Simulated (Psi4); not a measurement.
**U-r2SCAN/6-311+G(d,p) (Coulomb fitting set, sweep point 1) run of CH6AlOSi (SMILES [CH3][Al][O][SiH3])**

What is the vertical doublet–quartet gap of CH6AlOSi at U-r2SCAN/6-311+G** (Coulomb fitting set, sweep point 1)? Input form: a Python script.

The calculation is run with Psi4 1.11.

3 further runs of the same task are left out: 3 that didn't finish.

## (1) The structure to begin with

CH6AlOSi has 10 atoms, charge 0, and is taken as a doublet. SMILES: `[CH3][Al][O][SiH3]`. The shape is that of a PBE0-D4/def2-TZVP optimisation. This is one conformer, not always the lowest.

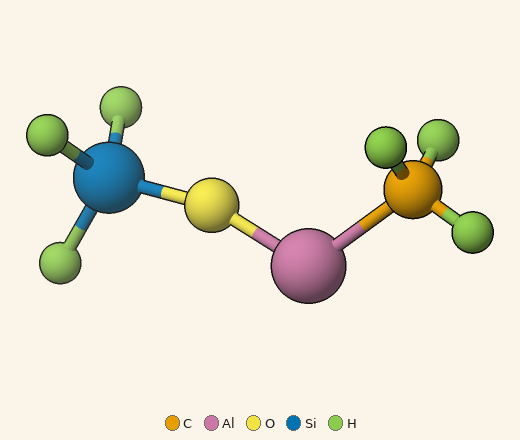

Viewed from a chosen angle; carbon amber, aluminium pink, oxygen yellow, silicon blue, hydrogen green.

## (2) The energy at U-r2SCAN/6-311+G(d,p) (Coulomb fitting set, sweep point 1)

The input, job.py:

```python
import psi4

psi4.set_memory(1600000000)
psi4.set_num_threads(1)
psi4.core.set_output_file('ch6alosi.out', False)

mol = psi4.geometry("""
0 2
C      0.46071523     3.74505923    -2.53487862
Al     2.05318743     0.56805167    -1.44771918
O      0.36698481    -1.24854205     0.58411435
Si    -0.54405215    -3.51375676     2.44530561
H     -1.32469801     3.31042223    -3.48559984
H      0.02796795     4.88702073    -0.86492765
H      1.64368378     4.84903724    -3.81138862
H      1.29786390    -5.64007659     2.42603040
H     -3.04434879    -4.49339078     1.61514892
H     -0.78045689    -2.56057890     5.07939485
units au
symmetry c1
""")

options = {'basis': '6-311+G**', 'reference': 'uks', 'puream': True, 'scf_type': 'df', 'dft_radial_points': 99, 'dft_spherical_points': 590, 'df_basis_scf': 'def2-universal-jfit', 'maxiter': 100}
psi4.set_options(options)

E = psi4.energy("r2scan", molecule=mol)
print(f'total energy {E:.8f} hartree = {E * 27.211386:.5f} eV')
```

On the command line:

```console
$ python job.py
```

ch6alosi.out:

```text
[...]
  Running in c1 symmetry.
[...]
  Nuclear repulsion =  190.782871629152282
[...]
  Multiplicity = 2
[...]
  Nalpha       = 24
  Nbeta        = 23
[...]
    Number of basis functions: 140
[...]
   @DF-UKS iter   1:  -648.15179034669939   -1.61693e-01   9.04925e-03 ADIIS/DIIS
[...]
   @DF-UKS iter  10:  -648.84470870899349   -6.71032e-08   7.50838e-07 DIIS
[...]
   @S^2 Observed:                7.534562158E-01
[...]
    Orbital Energies [Eh]
    ---------------------
    Alpha Occupied:
       1A    -65.824132     2A    -55.758131     3A    -18.938215
       4A    -10.014817     5A     -5.208197     6A     -4.068981
       7A     -3.551620     8A     -3.549042     9A     -3.549025
      10A     -2.611387    11A     -2.607640    12A     -2.603307
      13A     -0.935006    14A     -0.655790    15A     -0.514592
      16A     -0.411417    17A     -0.374193    18A     -0.373861
      19A     -0.352596    20A     -0.351964    21A     -0.306220
      22A     -0.283035    23A     -0.281426    24A     -0.175090
    Alpha Virtual:
      25A     -0.065947    26A     -0.008706    27A      0.013591
[...]
  @DF-UKS Final Energy:  -648.84470870899349
   => Energetics <=
    Nuclear Repulsion Energy =            190.7828716291522824
    One-Electron Energy =               -1277.1036151212160803
    Two-Electron Energy =                 493.3069178113157705
    DFT Exchange-Correlation Energy =     -55.8308830282455375
    Empirical Dispersion Energy =           0.0000000000000000
    VV10 Nonlocal Energy =                  0.0000000000000000
    Total Energy =                       -648.8447087089934939
[...]
 Multipole Moments:
 ------------------------------------------------------------------------------------
     Multipole            Electronic (a.u.)      Nuclear  (a.u.)        Total (a.u.)
 ------------------------------------------------------------------------------------
 L = 1.  Multiply by 2.5417464519 to convert [e a0] to [Debye]
 Dipole X            :          3.6087267           -3.4813943            0.1273323
 Dipole Y            :         -1.1964795            1.4716587            0.2751793
 Dipole Z            :         -1.1951546            0.9562121           -0.2389426
 Magnitude           :                                                    0.3860449
[...]
```

Standard output:

```text
total energy -648.84470871 hartree = -17655.96382 eV
```

Wall time 2.2 min (1 thread of Intel Xeon Platinum 8259CL at 2.50GHz (Skylake/Cascade Lake), shared host); peak memory 1.2 GiB.

## (3) The quartet

The input, job.py:

```python
import psi4

psi4.set_memory('1600 MB')
psi4.set_num_threads(1)
psi4.core.set_output_file('output.dat', False)

molecule = psi4.geometry("""
0 4
C      0.46071523     3.74505923    -2.53487862
Al     2.05318743     0.56805167    -1.44771918
O      0.36698481    -1.24854205     0.58411435
Si    -0.54405215    -3.51375676     2.44530561
H     -1.32469801     3.31042223    -3.48559984
H      0.02796795     4.88702073    -0.86492765
H      1.64368378     4.84903724    -3.81138862
H      1.29786390    -5.64007659     2.42603040
H     -3.04434879    -4.49339078     1.61514892
H     -0.78045689    -2.56057890     5.07939485
units au
symmetry c1
""")

psi4.set_options({
    'basis': '6-311+G**',
    'reference': 'uks',
    'puream': True,
    'scf_type': 'df',
    'dft_radial_points': 99,
    'dft_spherical_points': 590,
    'df_basis_scf': 'def2-universal-jfit',
    'maxiter': 100,
})

energy_value, wavefunction = psi4.energy("r2scan", return_wfn=True)
print('E =', round(energy_value, 9))
```

On the command line:

```console
$ python job.py
```

output.dat:

```text
[...]
  Running in c1 symmetry.
[...]
  Nuclear repulsion =  190.782871629152282
[...]
  Multiplicity = 4
[...]
  Nalpha       = 25
  Nbeta        = 22
[...]
    Number of basis functions: 140
[...]
   @DF-UKS iter   1:  -647.78499955244524    2.05098e-01   9.27406e-03 DIIS/ADIIS
[...]
   @DF-UKS iter  16:  -648.64047458827531   -3.66510e-08   4.78881e-07 DIIS
[...]
   @S^2 Observed:                3.755635944E+00
[...]
    Orbital Energies [Eh]
    ---------------------
    Alpha Occupied:
       1A    -65.846252     2A    -55.752715     3A    -18.967967
       4A    -10.093291     5A     -5.230258     6A     -4.064479
       7A     -3.573836     8A     -3.571485     9A     -3.570650
      10A     -2.604926    11A     -2.603366    12A     -2.602709
      13A     -0.962382    14A     -0.725521    15A     -0.537014
      16A     -0.438662    17A     -0.428794    18A     -0.426271
      19A     -0.386422    20A     -0.378059    21A     -0.370354
      22A     -0.314418    23A     -0.299009    24A     -0.180597
      25A     -0.087176
    Alpha Virtual:
[...]
  @DF-UKS Final Energy:  -648.64047458827531
   => Energetics <=
    Nuclear Repulsion Energy =            190.7828716291522824
    One-Electron Energy =               -1275.9128546493031990
    Two-Electron Energy =                 492.2670088816316820
    DFT Exchange-Correlation Energy =     -55.7775004497559195
    Empirical Dispersion Energy =           0.0000000000000000
    VV10 Nonlocal Energy =                  0.0000000000000000
    Total Energy =                       -648.6404745882753105
[...]
 Multipole Moments:
 ------------------------------------------------------------------------------------
     Multipole            Electronic (a.u.)      Nuclear  (a.u.)        Total (a.u.)
 ------------------------------------------------------------------------------------
 L = 1.  Multiply by 2.5417464519 to convert [e a0] to [Debye]
 Dipole X            :          2.6107297           -3.4813943           -0.8706646
 Dipole Y            :         -0.9122056            1.4716587            0.5594531
 Dipole Z            :         -0.8670354            0.9562121            0.0891767
 Magnitude           :                                                    1.0387479
[...]
```

On the terminal:

```text
E = -648.640474588
```

Run time: 3.1 min. Hardware: 1 thread of Intel Xeon Platinum 8259CL at 2.50GHz (Skylake/Cascade Lake), shared host; peak memory 1.2 GiB.

## (4) Results

Level: U-r2SCAN/6-311+G** (Coulomb fitting set, sweep point 1).

| quantity | value |
| --- | --- |
| doublet: total energy | -648.84471 Eh |
| doublet: dipole moment | 0.98 D |
| doublet: HOMO energy (highest over α and β) | -4.76 eV |
| doublet: LUMO energy (lowest over α and β) | -2.58 eV |
| doublet: ⟨S²⟩ | 0.753 |
| quartet: total energy | -648.64047 Eh |
| quartet: dipole moment | 2.64 D |
| quartet: HOMO energy (highest over α and β) | -2.37 eV |
| quartet: ⟨S²⟩ | 3.756 |
| vertical energy of the quartet above the doublet | 5.557 eV |

What this shows: At this shape the quartet lies 5.56 eV (536 kJ/mol) above the doublet.
